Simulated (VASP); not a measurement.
**Pt: geometry relaxation (part 1 of 2)**

The run: geometry relaxation of Pt (4 atoms in the cell). Method and program: Kohn-Sham DFT of a periodic cell, PBE, VASP PAW PBE potentials, recommended (VASP 6.6.1).

The structure was made by swapping elements on the sites of another compound; it need not be a known phase. The run did not end well. It belongs to a series of runs on one base structure; here: O type (P6_3/mmc, No. 194).

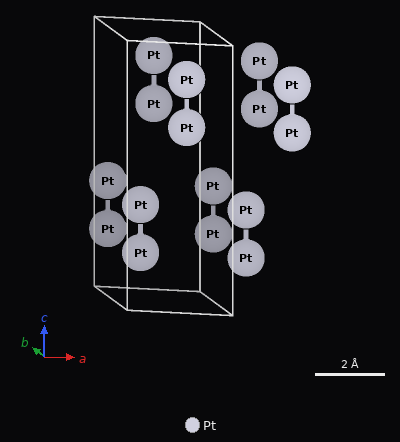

**Figure 1.** The starting structure (ball-and-stick view of the cell of the calculation, repeated 2 × 2 × 1, seen slightly off an axis). Near neighbours in the crystal (not all of them lie inside the picture): Pt has 1 Pt at 1.45 Å.

**What the run reported**

| quantity | value |
| --- | --- |
| outcome | ended with an error |
| space group (tolerance 0.01 Å) | P6₃/mmc (194) |
| hardware | 1 thread of AMD EPYC (Zen 5), 128 GiB of memory available, shared host |
| wall time | 73 s |

**What went wrong**

The run ended with an error. Further notes kept with the run: EDDAV: Call to ZHEGV failed. Returncode = 9 2 16 ---->  I REFUSE TO CONTINUE WITH THIS SICK JOB ... BYE!!! <----.

**INCAR**
```
PREC = Accurate ; ENCUT = 600
EDIFF = 1E-7 ; ISMEAR = 0
SIGMA = 0.1 ; LREAL = F
LASPH = T ; NELM = 100
ALGO = Normal ; ISIF = 3
LWAVE = F ; LCHARG = F
GGA = PE ; IBRION = 2
NSW = 90 ; EDIFFG = -0.04
```

**KPOINTS**
```
Automatic mesh
0
Gamma
  6 6 2
```

**POSCAR**
```
Pt
1.0
    3.1641104845      0.0000000000      0.0000000000
   -1.5820552423      2.7402000599      0.0000000000
    0.0000000000      0.0000000000      8.1234010781
Pt
4
Direct
    0.3333333333      0.6666666667      0.1610000000
    0.6666666667      0.3333333333      0.6610000000
    0.3333333333      0.6666666667      0.3390000000
    0.6666666667      0.3333333333      0.8390000000
```

Command:
```bash
cat potpaw_PBE.64/Pt/POTCAR > POTCAR
mpirun -np 1 vasp_std > vasp.out
```

**OSZICAR**
```
N       E                     dE             d eps       ncg     rms          rms(c)
DAV:   1     0.335911870741E+03    0.33591E+03   -0.23635E+04   672   0.180E+03
DAV:   2     0.426167610008E+02   -0.29330E+03   -0.28767E+03   840   0.374E+02
DAV:   3     0.326120426426E+02   -0.10005E+02   -0.98336E+01   776   0.651E+01
DAV:   4     0.324694689207E+02   -0.14257E+00   -0.14235E+00   800   0.829E+00
DAV:   5     0.324668203688E+02   -0.26486E-02   -0.26483E-02   776   0.103E+00    0.626E+01
DAV:   6     0.335802043351E+02    0.11134E+01   -0.46551E-01   696   0.364E+00    0.375E+01
DAV:   7     0.340375013531E+02    0.45730E+00   -0.54009E-01   744   0.396E+00    0.128E+00
DAV:   8     0.340431015483E+02    0.56002E-02   -0.41455E-02   704   0.119E+00    0.412E-01
DAV:   9     0.340432827996E+02    0.18125E-03   -0.17903E-03   816   0.230E-01    0.194E-01
DAV:  10     0.340434296968E+02    0.14690E-03   -0.45105E-04   704   0.117E-01    0.516E-02
DAV:  11     0.340434285000E+02   -0.11968E-05   -0.13965E-05   792   0.241E-02    0.839E-03
DAV:  12     0.340434284087E+02   -0.91261E-07   -0.73868E-07   784   0.523E-03
   1 F= 0.34043428E+02 E0= 0.34050739E+02  d E =0.340434E+02
       N       E                     dE             d eps       ncg     rms          rms(c)
DAV:   1    -0.809491852742E+03   -0.84354E+03   -0.22778E+04   992   0.727E+02    0.109E+02
DAV:   2    -0.376146112687E+03    0.43335E+03   -0.20497E+03  1136   0.251E+02    0.718E+01
DAV:   3    -0.173906835967E+03    0.20224E+03   -0.39468E+02  1112   0.906E+01    0.165E+02
DAV:   4    -0.180402570074E+03   -0.64957E+01   -0.56319E+01  1160   0.318E+01    0.264E+02
DAV:   5    -0.222642484113E+02    0.15814E+03   -0.93410E+01   752   0.433E+01    0.507E+01
DAV:   6     0.458372911717E+02    0.68102E+02   -0.10327E+02   872   0.294E+01    0.484E+01
DAV:   7     0.538011328232E+02    0.79638E+01   -0.32272E+01   824   0.226E+01    0.986E+00
DAV:   8     0.822402916402E+02    0.28439E+02   -0.15561E+01   896   0.135E+01    0.541E+00
DAV:   9     0.867631472676E+02    0.45229E+01   -0.26736E+00   968   0.597E+00    0.651E+00
DAV:  10     0.102233831775E+03    0.15471E+02   -0.68960E+00   760   0.877E+00    0.107E+01
DAV:  11     0.104735754889E+03    0.25019E+01   -0.16841E+00   952   0.491E+00    0.105E+01
DAV:  12     0.105215405407E+03    0.47965E+00   -0.15486E+00   776   0.424E+00    0.345E+00
DAV:  13     0.105262337500E+03    0.46932E-01   -0.30177E-01   736   0.266E+00    0.859E+00
DAV:  14     0.105194094532E+03   -0.68243E-01   -0.31067E-01   808   0.933E-01    0.342E+00
DAV:  15     0.105206778109E+03    0.12684E-01   -0.27387E-01   776   0.184E+00    0.200E+00
DAV:  16     0.105177048935E+03   -0.29729E-01   -0.62880E-02   880   0.850E-01    0.298E+00
DAV:  17     0.105173602293E+03   -0.34466E-02   -0.34783E-03   872   0.260E-01    0.242E+00
DAV:  18     0.105161158538E+03   -0.12444E-01   -0.10106E-03   784   0.149E-01    0.566E+00
DAV:  19     0.105158319260E+03   -0.28393E-02   -0.37128E-02   864   0.120E-01    0.527E+00
DAV:  20     0.105158429846E+03    0.11059E-03   -0.13685E-03   896   0.420E-02    0.505E+00
DAV:  21     0.105158915393E+03    0.48555E-03   -0.26936E-04   752   0.739E-02    0.426E+00
DAV:  22     0.105159328980E+03    0.41359E-03   -0.41366E-04   776   0.970E-02    0.315E+00
DAV:  23     0.105159275295E+03   -0.53685E-04   -0.33648E-04   832   0.926E-02    0.201E+00
DAV:  24     0.105149627860E+03   -0.96474E-02   -0.22862E-02   824   0.670E-02    0.163E+00
DAV:  25     0.105148673971E+03   -0.95389E-03   -0.10863E-02   768   0.902E-02    0.403E-01
DAV:  26     0.105148528537E+03   -0.14543E-03   -0.13790E-03   832   0.192E-02    0.348E-01
DAV:  27     0.105148512430E+03   -0.16107E-04   -0.61254E-05   792   0.198E-02    0.407E-01
DAV:  28     0.105148523351E+03    0.10921E-04   -0.14870E-05   736   0.193E-02    0.129E-01
DAV:  29     0.105148525644E+03    0.22931E-05   -0.66368E-06   792   0.118E-02    0.795E-03
DAV:  30     0.105148525698E+03    0.54504E-07   -0.75661E-07   656   0.314E-03
   2 F= 0.10514853E+03 E0= 0.10516531E+03  d E =0.711051E+02
       N       E                     dE             d eps       ncg     rms          rms(c)
DAV:   1     0.211464748500E+05    0.21041E+05   -0.23745E+04   800   0.948E+02    0.849E+02
```

**Parts of OUTCAR**
```
PREC = Accurate
   ENCUT = 600
   EDIFF = 1E-7
   ISMEAR = 0
   LREAL = F
   LASPH = T
   NELM = 100
   ISIF = 3
   GGA = PE
   IBRION = 2
   NSW = 90
   EDIFFG = -0.04

 ion  position               nearest neighbor table
   1  0.333  0.667  0.161-   3 1.45   4 3.19   4 3.19   4 3.19   3 3.48   3 3.48   3 3.48   3 3.48
                             3 3.48   3 3.48
   2  0.667  0.333  0.661-   4 1.45   3 3.19   3 3.19   3 3.19   4 3.48   4 3.48   4 3.48   4 3.48
                             4 3.48   4 3.48
   3  0.333  0.667  0.339-   1 1.45   2 3.19   2 3.19   2 3.19   1 3.48   1 3.48   1 3.48   1 3.48
                             1 3.48   1 3.48
   4  0.667  0.333  0.839-   2 1.45   1 3.19   1 3.19   1 3.19   2 3.48   2 3.48   2 3.48   2 3.48
                             2 3.48   2 3.48

 -----------------------------------------------------------------------------
|                                                                             |
|           W    W    AA    RRRRR   N    N  II  N    N   GGGG   !!!           |
|           W    W   A  A   R    R  NN   N  II  NN   N  G    G  !!!           |
|           W    W  A    A  R    R  N N  N  II  N N  N  G       !!!           |
|           W WW W  AAAAAA  RRRRR   N  N N  II  N  N N  G  GGG   !            |
|           WW  WW  A    A  R   R   N   NN  II  N   NN  G    G                |
|           W    W  A    A  R    R  N    N  II  N    N   GGGG   !!!           |
|                                                                             |
|     The distance between some ions is very small. Please check the          |
|     nearest-neighbor list in the OUTCAR file.                               |
|     I HOPE YOU KNOW WHAT YOU ARE DOING!                                     |
|                                                                             |
 -----------------------------------------------------------------------------

  LATTYP: Found a hexagonal cell.
 ALAT       =     3.1641104845
 C/A-ratio  =     2.5673569611

  Lattice vectors:

 A1 = (   3.1641104845,   0.0000000000,   0.0000000000)
 A2 = (  -1.5820552423,   2.7402000599,   0.0000000000)
 A3 = (   0.0000000000,   0.0000000000,   8.1234010781)

Analysis of symmetry for initial positions (statically):
=====================================================================
 Subroutine PRICEL returns:
 Original cell was already a primitive cell.

 Routine SETGRP: Setting up the symmetry group for a
 hexagonal supercell.

 Subroutine GETGRP returns: Found 24 space group operations
 (whereof 12 operations were pure point group operations)
 out of a pool of 24 trial point group operations.

The static configuration has the point symmetry D_3d.
 The point group associated with its full space group is D_6h.

Analysis of symmetry for dynamics (positions and initial velocities):
=====================================================================
 Subroutine PRICEL returns:
 Original cell was already a primitive cell.

 Routine SETGRP: Setting up the symmetry group for a
 hexagonal supercell.

 Subroutine GETGRP returns: Found 24 space group operations
 (whereof 12 operations were pure point group operations)
 out of a pool of 24 trial point group operations.

The dynamic configuration has the point symmetry D_3d.
 The point group associated with its full space group is D_6h.

 Subroutine INISYM returns: Found 24 space group operations
 (whereof 12 operations are pure point group operations),
 and found     1 'primitive' translations

----------------------------------------------------------------------------------------

                                     Primitive cell

  volume of cell :      70.4323

  direct lattice vectors                    reciprocal lattice vectors
     3.164110485  0.000000000  0.000000000     0.316044590  0.182468429  0.000000000
    -1.582055242  2.740200060  0.000000000     0.000000000  0.364936858  0.000000000
     0.000000000  0.000000000  8.123401078     0.000000000  0.000000000  0.123101148

  length of vectors
     3.164110485  3.164110484  8.123401078     0.364936858  0.364936858  0.123101148

  position of ions in fractional coordinates (direct lattice)
     0.333333333  0.666666667  0.161000000
     0.666666667  0.333333333  0.661000000
     0.333333333  0.666666667  0.339000000
     0.666666667  0.333333333  0.839000000

  ion indices of the primitive-cell ions
   primitive index   ion index
                 1           1
                 2           2
                 3           3
                 4           4

----------------------------------------------------------------------------------------

 KPOINTS: Automatic mesh

Automatic generation of k-mesh.
 Grid dimensions read from file:
 generate k-points for:    6    6    2

 Generating k-lattice:

  Cartesian coordinates                     Fractional coordinates (reciprocal lattice)
     0.052674098  0.030411405  0.000000000     0.166666667  0.000000000  0.000000000
     0.000000000  0.060822810  0.000000000     0.000000000  0.166666667  0.000000000
     0.000000000  0.000000000  0.061550574     0.000000000  0.000000000  0.500000000

  Length of vectors
     0.060822810  0.060822810  0.061550574

  Shift w.r.t. Gamma in fractional coordinates (k-lattice)
     0.000000000  0.000000000  0.000000000

 Subroutine IBZKPT returns following result:
 ===========================================

 Found     14 irreducible k-points:

 Following reciprocal coordinates:
            Coordinates               Weight
  0.000000  0.000000  0.000000      1.000000
  0.166667  0.000000  0.000000      6.000000
  0.333333  0.000000  0.000000      6.000000
  0.500000  0.000000  0.000000      3.000000
  0.166667  0.166667  0.000000      6.000000
  0.333333  0.166667  0.000000     12.000000
  0.333333  0.333333  0.000000      2.000000
  0.000000  0.000000  0.500000      1.000000
  0.166667  0.000000  0.500000      6.000000
  0.333333  0.000000  0.500000      6.000000
  0.500000  0.000000  0.500000      3.000000
  0.166667  0.166667  0.500000      6.000000
  0.333333  0.166667  0.500000     12.000000
  0.333333  0.333333  0.500000      2.000000
   k-points           NKPTS =     14   k-points in BZ     NKDIM =     14   number of bands    NBANDS=     24
   number of dos      NEDOS =    301   number of ions     NIONS =      4
   total plane-waves  NPLWV =  54880
   dimension x,y,z NGX =    28 NGY =   28 NGZ =   70
   dimension x,y,z NGXF=    56 NGYF=   56 NGZF=  140
   ions per type =               4
   NGX,Y,Z   is equivalent  to a cutoff of  14.71, 14.71, 14.33 a.u.
   NGXF,Y,Z  is equivalent  to a cutoff of  29.42, 29.42, 28.65 a.u.
 SYSTEM =  unknown system
   PREC   = accura    normal or accurate (medium, high low for compatibility)
   ISTART =      0    job   : 0-new  1-cont  2-samecut
   ICHARG =      2    charge: 1-file 2-atom 10-const
   ISPIN  =      1    spin polarized calculation?
   LNONCOLLINEAR =      F non collinear calculations
   LSORBIT =      F    spin-orbit coupling
   LASPH  =      T    aspherical Exc in radial PAW
   ENCUT  =  600.0 eV  44.10 Ry    6.64 a.u.   6.32  6.32 16.22*2*pi/ulx,y,z
   NELM   =    100;   NELMIN=  2; NELMDL= -5     # of ELM steps
   EDIFF  = 0.1E-06   stopping-criterion for ELM
   LREAL  =      F    real-space projection
   EDIFFG = -.4E-01   stopping-criterion for IOM
   NSW    =     90    number of steps for IOM
   IBRION =      2    ionic relax: 0-MD 1-quasi-New 2-CG
   NFREE  =      1    steps in history (QN), initial steepest desc. (CG)
   ISIF   =      3    stress and relaxation
   ISYM   =      2    0-nonsym 1-usesym 2-fastsym
   POTIM  = 0.5000    time-step for ionic-motion
   TEBEG  =    0.0;   TEEND  =   0.0 temperature during run
   PSTRESS=    0.0 pullay stress
   NELECT =      40.0000    total number of electrons
   NUPDOWN=      -1.0000    fix difference up-down
   EMIN   =  10.00;   EMAX   =-10.00  energy-range for DOS
   EFERMI =   0.00;   METHOD = LEGACY
   ISMEAR =     0;   SIGMA  =   0.10  broadening in eV -4-tet -1-fermi 0-gaus
   EFERMI_NEDOS =   21; number of points for ismear=-14 and -15
   IALGO  =     38    algorithm
   IMIX   =      4    mixing-type and parameters
     AMIX     =   0.40;   BMIX     =  1.00
     AMIX_MAG =   1.60;   BMIX_MAG =  1.00
  volume/ion in A,a.u.               =      17.61       118.83
  Fermi-wavevector in a.u.,A,eV,Ry     =   1.355723  2.561945 25.007294  1.837984
  Thomas-Fermi vector in A             =   2.482786
   LORBIT       =      0    0 simple, 1 ext, 2 COOP (PROOUT), +10 PAW based schemes
   GGA     = PE    functional components
   LHFCALC =     F    Hartree Fock is set to
   AEXX    =    0.0000 exact exchange contribution
   IVDW    =     0    specifies the selected vdW correction
   LEPSILON=     F    determine dielectric tensor
   LRPA    =     F    only Hartree local field effects (RPA)
 conjugate gradient relaxation of ions
 non-spin polarized calculation
 Gauss-broadening in eV      SIGMA  =   0.10
  energy-cutoff  :      600.00
  volume of cell :       70.43
 maximum number of plane-waves:      2373
 NGX is ok and might be reduce to    28
   NGX = 13   NGY = 13   NGZ = 33

--------------------------------------- Ionic step        1  -------------------------------------------

 number of electron      40.0000006 magnetization

 Free energy of the ion-electron system (eV)
  ---------------------------------------------------
  ext. energy  EPLUGINS =         0.00000000
  ---------------------------------------------------
  free energy    TOTEN  =        34.04342841 eV

  energy without entropy =       34.05805039  energy(sigma->0) =       34.05073940

 E-fermi :  10.0009     XC(G=0): -12.1044     alpha+bet :-14.2297

 val. band max:        9.9595623153   @ k =   0.1667   0.1667   0.0000
 cond. band min:      10.0517755763   @ k =   0.1667   0.1667   0.0000
 fundamental gap:      0.0922132610
 Fermi energy:        10.0009044137
```
